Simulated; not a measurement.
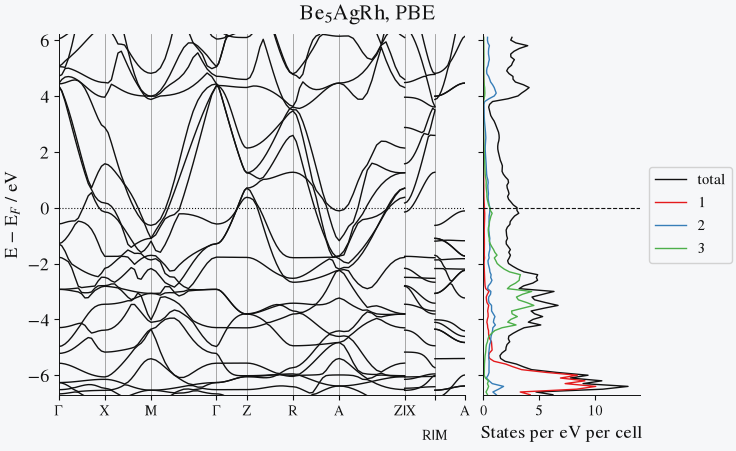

Band structure and density of states. Energies are counted from the Fermi level. The partial curves are projected on Löwdin-orthogonalised atomic shells; they sum to less than the total at higher energies, where shells without a projector contribute.

Calculation on Be$_{5}$AgRh, space group P4/mmm (No. 123), 7 atoms in the cell; a = 3.75 Å, b = 3.75 Å, c = 5.75 Å, α = 90.00°, β = 90.00°, γ = 90.00°.

Level of theory: DFT PBE, scalar-relativistic, plane waves, PAW, no spin polarisation, 10×10×8 k mesh, 420 eV cutoff.

### The numbered curves are projections. Which is which? The candidates: Ag 4d, Be 2s, Rh 4d.

1 is Ag 4d; 2 is Be 2s; 3 is Rh 4d.

### Metal, semiconductor or insulator?

A metal: 6 bands cross the Fermi level along this path.

The structure is an invented one, so it need not be a known or stable phase.

Run time: the PBE single point behind this (7 atoms in its input) took 2 min of wall time on one thread of Arm Neoverse V2, with a peak memory of 0.59 GiB. The host was shared, and the program was a development build.
